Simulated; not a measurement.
**TiAl3: single-point calculation**

System: TiAl3 (8 atoms in the cell).
Method: DFT, PBE, plane waves, PAW.

The structure was made by a generator, so it may or may not be a known phase. Figures and captions count atoms from 1; the log counts them from 0 in places.

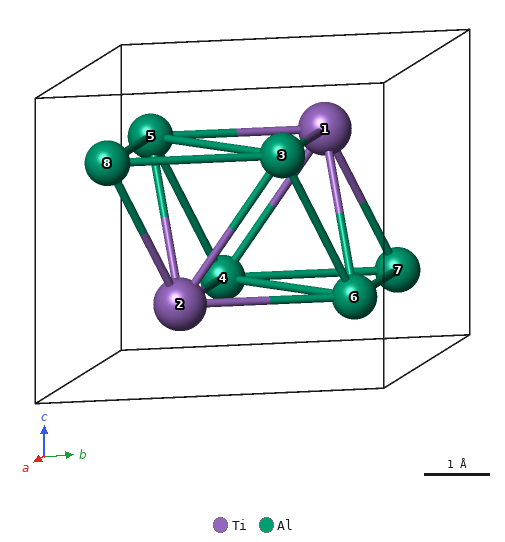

**Figure 1.** The structure (ball-and-stick view of the cell of the calculation, seen slightly off an axis; atoms are numbered from 1 in the order of the input). An atom can appear more than once, as a periodic image. Near neighbours in the periodic cell (some may lie outside the picture): Ti has 12 Al at 2.81 to 2.89 Å; Al has 8 Al at 2.80 to 2.89 Å and 4 Ti at 2.81 to 2.89 Å.

## Input file
```yaml
crystal:
  lattice:
    - [5.6216235797, -2.91e-08, 0.0]
    - [-2.8108117647, 4.8684688451, 0.0]
    - [0.0, 0.0, 4.7825369332]
  atoms:
    - { symbol: Ti, position: [0.3333333333, 0.6666666667, 0.75] }
    - { symbol: Ti, position: [0.6666666667, 0.3333333333, 0.25] }
    - { symbol: Al, position: [0.8339939326, 0.6679878653, 0.75] }
    - { symbol: Al, position: [0.1660060674, 0.3320121347, 0.25] }
    - { symbol: Al, position: [0.3320121347, 0.1660060674, 0.75] }
    - { symbol: Al, position: [0.6679878653, 0.8339939326, 0.25] }
    - { symbol: Al, position: [0.1660060674, 0.8339939326, 0.25] }
    - { symbol: Al, position: [0.8339939326, 0.1660060674, 0.75] }
basis:
  ecutwfc: "20 eV"
kpoints:
  mp_grid: { grid: [12, 12, 8] }
hamiltonian:
  xc: pbe
scf:
  occupations: { method: gaussian, width: 0.1 }
  max_iter: 60
output:
  forces: true
  eigenvalues: true
  stress: true
```

Hardware: 4 threads of AMD EPYC (Zen 3), 32 GiB of memory available, shared host.

Launch command:
```bash
dft run input.yaml --threads 4 --pin off --max-ram 8192MiB --backend cpu --events-out ev --progress --plain --runs-dir out
```

## Output
```
Error: inconsistent input (basis.ecutwfc, kpoints): the smallest per-k basis holds n_pw = 16 plane waves (k-point 4, counted from 0 among those solved) but the deck needs at least 22 band(s) per channel, and no run solves more bands than the smallest per-k basis has plane waves; raise basis.ecutwfc until the smallest per-k basis, which caps the automatic band count, holds at least 22 plane waves
```

## What the run reported

| quantity | value |
| --- | --- |
| outcome | refused by the program |
| space group (tolerance 0.01 Å) | P6₃/mmc (194) |

A setting was made wrong on purpose: a cutoff far too low (`basis.ecutwfc`). The plane-wave basis is far from complete, so energies, forces and above all the stress are wrong. The program refused the input: “inconsistent input (basis.ecutwfc, kpoints): the smallest per-k basis holds n_pw = 16 plane waves (k-point 4, counted from 0 among those solved) but the deck needs at least 22 band(s) per channel, and no run solves more bands than the smallest per-k basis has plane waves …”

The run behind this (8 atoms in its input) lasted 0.1 s of wall time on 4 threads of AMD EPYC 7R43 (Zen 3). The machine was shared with other jobs. The program was a development build.
